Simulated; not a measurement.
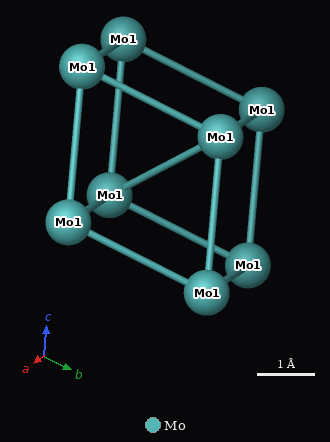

Fig. 1: The structure as given in the input (ball-and-stick view of the cell of the calculation, seen slightly off an axis; atoms are numbered from 1 in the order of the input).

**Run report: Mo, geometry relaxation (part 1 of 2)**

System: Mo (Im-3m, 1 atom in the cell).
Method: DFT, PBE, plane waves, PAW, no spin polarisation.

The structure is a generated one, with these elements put on the sites of a known structure type; it need not be a known phase. Figures and captions count atoms from 1; the log counts them from 0 in places.

**Input file**
```yaml
crystal:
  lattice:
    - [-1.61583, 1.61583, 1.61583]
    - [1.61583, -1.61583, 1.61583]
    - [1.61583, 1.61583, -1.61583]
  atoms:
    - { symbol: Mo, position: [0.0, 0.0, 0.0] }
  symmetry: { tolerance: 0.0003 }
kpoints:
  mp_grid: { grid: [8, 8, 8], shift: [0.5, 0.5, 0.5] }
magnetization:
  spin_polarized: false
scf:
  occupations: { method: fermi_dirac }
hamiltonian:
  pseudopotentials: { kind: paw, source: dft }
  xc: pbe
basis:
  ecutwfc: "800 eV"
output:
  forces: true
  stress: true
  eigenvalues: true
  write_density: true
  write_potential: true
  elf: true
  volumetric_format: npy
relax:
  max_steps: 40
  cell: {}
```

Run on 1 thread of Intel Xeon (Granite Rapids), 64 GiB of memory available, shared host.

Command:
```bash
dft run input.yaml --threads 1 --pin off --max-ram 2560MiB --backend cpu --events-out ev --progress --plain --runs-dir out
```

**The program's output**
```
Engine: dft, x86_64-unknown-linux-gnu
Pseudopotentials: kind: paw
Pseudopotential: Mo, paw, valence charge 14, recommended cutoff 500 eV (normal), Mo.paw
Functional definition: PBE
  parameter kappa = 0.804
  parameter beta = 0.06672455060314922
  exchange = pbe_x(kappa = kappa, mu = beta*pi^2/3)
  correlation = pbe_c(beta = beta)
Crystal: 1 atoms, lattice volume = 16.875 Å³
Basis set: ecut = 800 eV, 887 PW (Γ), exchange–correlation on 54×54×54 points (8 copies of the dense FFT grid, shifted against one another)
Bands: 11, of which v1, the nominal top of the filled ones, is band 7 counted from 1 (6 counted from 0)
Symmetry: 48 space group operations
Space group: Im-3m (ITA 229), of the structure as read, at distance tolerance 7.7e-4 Å
k-points: 26 of 512
Non-local potential: Mo, projectors of the file, l = 0: 3, l = 1: 3, l = 2: 2, l = 3: 2
PAW form: soft (Blöchl's): semilocal exchange-correlation on the pseudo side does not see the compensation charge
PAW one-centre angular grid: Mo, 590 points (default); XC on 64 Gauss nodes
Initial density: superposition of atomic densities (chi_scale 0.1, normalization cell)
Initial wavefunctions: pseudopotential atomic-orbital guess
Functional: x = pbe(κ = 0.804, μ = 0.2195149727645171), c = pbe(β = 0.06672455060314922)
SCF iter   1: F=—  HF=-4957.501705 eV  |F-HF|=—  |Δ(HF+E_count)|=         —  Δρ=1.08e-1  dr2=2.01e0  ethr=3.10e-3  ⟨swp⟩=5.1  Hψ=1711  notcnv=0
preconditioner: auto → none  [metal: Δε(μ)=0.114 eV  Ē_g=8.030 eV  σ=0.100 eV  W_gap=0.27  n_scr=0 (ndim 8)  ℏωp=22.1 eV  f_vac=0.000  D(μ)=0.80/eV (n_scr^D=12)]
SCF iter   2: F=—  HF=-4956.823651 eV  |F-HF|=—  |Δ(HF+E_count)|=   6.78e-1  Δρ=3.37e-2  dr2=6.06e-2  ethr=3.10e-3  ⟨swp⟩=3.0  Hψ=821  notcnv=0  defer=1
SCF iter   3: F=—  HF=-4956.818714 eV  |F-HF|=—  |Δ(HF+E_count)|=   4.94e-3  Δρ=1.47e-2  dr2=1.21e-2  ethr=4.33e-4  ⟨swp⟩=1.0  Hψ=317  notcnv=0  defer=1
SCF iter   4: F=—  HF=-4956.818331 eV  |F-HF|=—  |Δ(HF+E_count)|=   3.83e-4  Δρ=6.93e-4  dr2=2.03e-5  ethr=8.66e-5  ⟨swp⟩=1.0  Hψ=285  notcnv=0  defer=1
SCF iter   5: F=—  HF=-4956.818344 eV  |F-HF|=—  |Δ(HF+E_count)|=   1.28e-5  Δρ=9.51e-5  dr2=9.97e-7  ethr=1.45e-7  ⟨swp⟩=2.0  Hψ=450  notcnv=0  defer=1
SCF iter   6: F=-4956.818344 eV  HF=-4956.818344 eV  |F-HF|=7.70e-10  |Δ(HF+E_count)|=   3.25e-7  Δρ=1.15e-5  dr2=2.46e-9  ethr=7.14e-10  ⟨swp⟩=10.1  Hψ=2085  notcnv=0
SCF 1 converged in 6 iterations: F = -4956.818344 eV  dr2 = 2.46e-9
  greatest PAW one-centre occupation: 0.985 electrons in one spin orbital (limit 2), on the Mo atom at site 0 (counted from 0), in its partial waves of l = 0
relax step   1: F+E_penalty+E_count = -4956.81834362 eV  Δ(F+E_penalty+E_count) = +0.000e0 eV  max|allowed force component| = 0.000e0 eV/Å  Δτ_max = 0.0000 Å  P = -14.778 GPa  Ω = 16.875 Å³  (6 SCF iters, dr2 threshold 1.00e-7 eV, accepted)
Crystal: 1 atoms, lattice volume = 14.525 Å³
Basis set: ecut = 800 eV, 767 PW (Γ), exchange–correlation on 54×54×54 points (8 copies of the dense FFT grid, shifted against one another)
Initial density: handed on by an earlier stage of this run
Initial wavefunctions: those handed on with the density
iter 1 solved again at ethr=2.47e-5 eV; its pass at ethr=3.10e-3 eV (dr2=3.46e-3 eV) is discarded
SCF iter   1: F=—  HF=-4956.773737 eV  |F-HF|=—  |Δ(HF+E_count)|=         —  Δρ=8.57e-3  dr2=3.45e-3  ethr=2.47e-5  ⟨swp⟩=1.0  Hψ=2181  notcnv=0
preconditioner: auto → none  [metal: Δε(μ)=0.155 eV  Ē_g=8.962 eV  σ=0.100 eV  W_gap=0.37  n_scr=0 (ndim 8)  ℏωp=23.9 eV  f_vac=0.000  D(μ)=0.86/eV (n_scr^D=12)]
SCF iter   2: F=—  HF=-4956.774276 eV  |F-HF|=—  |Δ(HF+E_count)|=   5.39e-4  Δρ=4.24e-3  dr2=8.47e-4  ethr=2.47e-5  ⟨swp⟩=1.0  Hψ=286  notcnv=0
SCF iter   3: F=—  HF=-4956.774531 eV  |F-HF|=—  |Δ(HF+E_count)|=   2.55e-4  Δρ=3.66e-4  dr2=1.35e-5  ethr=6.05e-6  ⟨swp⟩=1.2  Hψ=296  notcnv=0
SCF iter   4: F=—  HF=-4956.774528 eV  |F-HF|=—  |Δ(HF+E_count)|=   2.99e-6  Δρ=1.01e-4  dr2=3.80e-7  ethr=9.64e-8  ⟨swp⟩=2.1  Hψ=442  notcnv=0
SCF iter   5: F=-4956.774528 eV  HF=-4956.774528 eV  |F-HF|=7.19e-10  |Δ(HF+E_count)|=   1.28e-7  Δρ=7.05e-6  dr2=1.46e-9  ethr=7.14e-10  ⟨swp⟩=9.0  Hψ=2026  notcnv=0
SCF 2 converged in 5 iterations: F = -4956.774528 eV  dr2 = 1.46e-9
relax step   2: F+E_penalty+E_count = -4956.77452836 eV  Δ(F+E_penalty+E_count) = +4.382e-2 eV  max|allowed force component| = 0.000e0 eV/Å  Δτ_max = 0.0000 Å  P = +26.018 GPa  Ω = 14.525 Å³  energy of the carried Pulay correction = +1.316e-4 eV  (5 SCF iters, dr2 threshold 1.00e-7 eV, rejected (line search))
Crystal: 1 atoms, lattice volume = 15.941 Å³
Basis set: ecut = 800 eV, 791 PW (Γ), exchange–correlation on 54×54×54 points (8 copies of the dense FFT grid, shifted against one another)
iter 1 solved again at ethr=1.11e-5 eV; its pass at ethr=3.10e-3 eV (dr2=1.56e-3 eV) is discarded
SCF iter   1: F=—  HF=-4956.869442 eV  |F-HF|=—  |Δ(HF+E_count)|=         —  Δρ=5.33e-3  dr2=1.51e-3  ethr=1.11e-5  ⟨swp⟩=1.0  Hψ=2189  notcnv=0
preconditioner: auto → none  [metal: Δε(μ)=0.105 eV  Ē_g=8.167 eV  σ=0.100 eV  W_gap=0.25  n_scr=0 (ndim 8)  ℏωp=22.8 eV  f_vac=0.000  D(μ)=0.95/eV (n_scr^D=12)]
SCF iter   2: F=—  HF=-4956.869693 eV  |F-HF|=—  |Δ(HF+E_count)|=   2.51e-4  Δρ=2.57e-3  dr2=3.62e-4  ethr=1.08e-5  ⟨swp⟩=1.0  Hψ=290  notcnv=0
SCF iter   3: F=—  HF=-4956.869839 eV  |F-HF|=—  |Δ(HF+E_count)|=   1.46e-4  Δρ=4.87e-4  dr2=2.51e-5  ethr=2.58e-6  ⟨swp⟩=2.0  Hψ=412  notcnv=0
SCF iter   4: F=—  HF=-4956.869832 eV  |F-HF|=—  |Δ(HF+E_count)|=   7.63e-6  Δρ=7.62e-5  dr2=2.23e-7  ethr=1.79e-7  ⟨swp⟩=2.1  Hψ=430  notcnv=0
SCF iter   5: F=—  HF=-4956.869837 eV  |F-HF|=—  |Δ(HF+E_count)|=   5.70e-6  Δρ=2.38e-6  dr2=5.49e-10  ethr=1.59e-9  ⟨swp⟩=2.2  Hψ=472  notcnv=0
SCF iter   6: F=-4956.869837 eV  HF=-4956.869837 eV  |F-HF|=1.82e-12  |Δ(HF+E_count)|=  1.01e-10  Δρ=1.90e-7  dr2=6.72e-13  ethr=1.00e-12  ⟨swp⟩=4.4  Hψ=1424  notcnv=0
SCF 3 converged in 6 iterations: F = -4956.869837 eV  dr2 = 6.72e-13
relax step   3: F+E_penalty+E_count = -4956.86983729 eV  Δ(F+E_penalty+E_count) = -5.149e-2 eV  max|allowed force component| = 0.000e0 eV/Å  Δτ_max = 0.0000 Å  P = -2.222 GPa  Ω = 15.941 Å³  energy of the carried Pulay correction = +4.843e-5 eV  (6 SCF iters, accepted)
Crystal: 1 atoms, lattice volume = 15.806 Å³
iter 1 solved again at ethr=7.60e-8 eV; its pass at ethr=3.10e-3 eV (dr2=1.06e-5 eV) is discarded
SCF iter   1: F=—  HF=-4956.870811 eV  |F-HF|=—  |Δ(HF+E_count)|=         —  Δρ=4.92e-4  dr2=1.34e-5  ethr=7.60e-8  ⟨swp⟩=2.1  Hψ=2096  notcnv=0
preconditioner: auto → none  [metal: Δε(μ)=0.115 eV  Ē_g=8.236 eV  σ=0.100 eV  W_gap=0.28  n_scr=0 (ndim 8)  ℏωp=22.9 eV  f_vac=0.000  D(μ)=0.95/eV (n_scr^D=12)]
SCF iter   2: F=—  HF=-4956.870814 eV  |F-HF|=—  |Δ(HF+E_count)|=   2.20e-6  Δρ=2.44e-4  dr2=3.23e-6  ethr=7.60e-8  ⟨swp⟩=1.0  Hψ=286  notcnv=0
SCF iter   3: F=-4956.870815 eV  HF=-4956.870815 eV  |F-HF|=1.54e-8  |Δ(HF+E_count)|=   1.03e-6  Δρ=1.61e-5  dr2=2.44e-8  ethr=7.14e-10  ⟨swp⟩=6.8  Hψ=1699  notcnv=0
SCF 4 converged in 3 iterations: F = -4956.870815 eV  dr2 = 2.44e-8
relax step   4: F+E_penalty+E_count = -4956.87081453 eV  Δ(F+E_penalty+E_count) = -9.772e-4 eV  max|allowed force component| = 0.000e0 eV/Å  Δτ_max = 0.0000 Å  P = -0.060 GPa  Ω = 15.806 Å³  energy of the carried Pulay correction = +5.584e-5 eV  (3 SCF iters, dr2 threshold 1.00e-7 eV, accepted)
Crystal: 1 atoms, lattice volume = 15.802 Å³
iter 1 solved again at ethr=2.90e-10 eV; its pass at ethr=3.10e-3 eV (dr2=4.05e-8 eV) is discarded
SCF iter   1: F=—  HF=-4956.870815 eV  |F-HF|=—  |Δ(HF+E_count)|=         —  Δρ=2.67e-5  dr2=4.25e-8  ethr=2.90e-10  ⟨swp⟩=2.0  Hψ=2006  notcnv=0
preconditioner: auto → none  [metal: Δε(μ)=0.115 eV  Ē_g=8.238 eV  σ=0.100 eV  W_gap=0.28  n_scr=0 (ndim 8)  ℏωp=22.9 eV  f_vac=0.000  D(μ)=0.95/eV (n_scr^D=12)]
SCF iter   2: F=-4956.870815 eV  HF=-4956.870815 eV  |F-HF|=3.25e-9  |Δ(HF+E_count)|=   2.91e-9  Δρ=1.14e-5  dr2=6.18e-9  ethr=6.52e-11  ⟨swp⟩=5.0  Hψ=1517  notcnv=0
SCF 5 converged in 2 iterations: F = -4956.870815 eV  dr2 = 6.18e-9
relax step   5: F+E_penalty+E_count = -4956.87081541 eV  Δ(F+E_penalty+E_count) = -8.820e-7 eV  max|allowed force component| = 0.000e0 eV/Å  Δτ_max = 0.0000 Å  P = +0.002 GPa  Ω = 15.802 Å³  energy of the carried Pulay correction = +5.605e-5 eV  (2 SCF iters, dr2 threshold 9.13e-9 eV, accepted)
Initial wavefunctions: pseudopotential atomic-orbital guess (no wavefunctions were taken with the density)
iter 1 solved again at ethr=4.45e-9 eV; its pass at ethr=3.10e-3 eV (dr2=6.24e-7 eV) is discarded
SCF iter   1: F=—  HF=-4956.870766 eV  |F-HF|=—  |Δ(HF+E_count)|=         —  Δρ=4.62e-5  dr2=2.15e-8  ethr=4.45e-9  ⟨swp⟩=3.8  Hψ=2711  notcnv=0
SCF iter   2: F=—  HF=-4956.870766 eV  |F-HF|=—  |Δ(HF+E_count)|=   1.36e-7  Δρ=2.34e-5  dr2=5.38e-9  ethr=1.54e-10  ⟨swp⟩=2.2  Hψ=411  notcnv=0
SCF iter   3: F=—  HF=-4956.870766 eV  |F-HF|=—  |Δ(HF+E_count)|=   2.49e-8  Δρ=1.27e-6  dr2=2.26e-10  ethr=3.84e-11  ⟨swp⟩=3.0  Hψ=477  notcnv=0
SCF iter   4: F=-4956.870766 eV  HF=-4956.870766 eV  |F-HF|=1.82e-12  |Δ(HF+E_count)|=  5.64e-11  Δρ=1.75e-7  dr2=5.52e-13  ethr=1.00e-12  ⟨swp⟩=3.9  Hψ=1330  notcnv=0
SCF 6 converged in 4 iterations: F = -4956.870766 eV  dr2 = 5.52e-13
relax step   6: F+E_penalty+E_count = -4956.87076592 eV  Δ(F+E_penalty+E_count) = +4.949e-5 eV  max|allowed force component| = 0.000e0 eV/Å  Δτ_max = 0.0000 Å  P = -0.000 GPa  Ω = 15.802 Å³  stress off target by 6.88e-5 GPa  SCF on the basis re-selected at this cell (its energy is not comparable with the rows above)  (4 SCF iters)
```

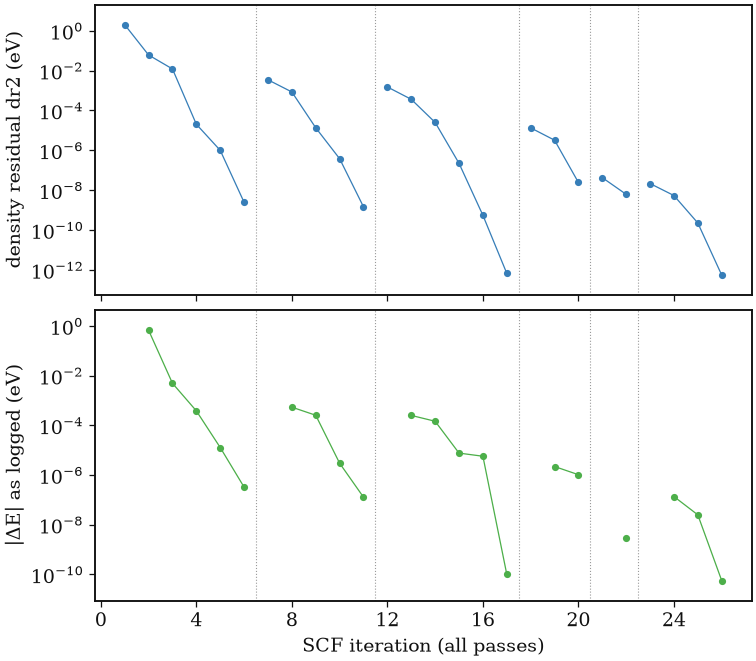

Fig. 2: Convergence of the self-consistent field: density residual dr2 and size of the energy change against the SCF iteration. The dotted lines part the SCF passes of the relaxation: geometry steps, rejected trials and re-solves on a re-selected basis. The 6 passes take 2 to 6 iterations each, 26 in all.

```
basis re-selected at this cell: Δ(F+E_penalty+E_count) = +4.949e-5 eV, ΔP = -0.003 GPa vs the last step (what re-selecting the basis moved, of the pressure what is left beyond the Pulay correction that the steps carried, after the strain that the cell walked since its last selection, with what the two solves' SCF thresholds leave and, on support functions, any second-order correction that the steps lacked; it is no measure of the basis error at this ecutwfc). This SCF's stress stands 6.88e-5 GPa from its target on what of the cell is left free (relax.cell.stress_tol is 5.00e-2 GPa) and its largest allowed force component is 0.00e0 eV/Å (relax.f_tol is 1.00e-2 eV/Å): within both
SCF converged after 4 iterations
Free energy (F): -4956.870766 eV
Harris-Foulkes:  -4956.870766 eV  (|F-HF|=1.82e-12)
Internal energy: -4956.841026 eV  (E = F + TS)
E sigma→0 (E₀):  -4956.855896 eV
Entropy (-TS):   -0.029740 eV (-29.740 meV/atom)
Fermi energy:    20.934883 eV
```

Run time: the run behind this needed 3 s (wall time) on one thread of Intel Xeon 6975P-C (Granite Rapids). The machine was shared, so the time is rough. The program was a development build.
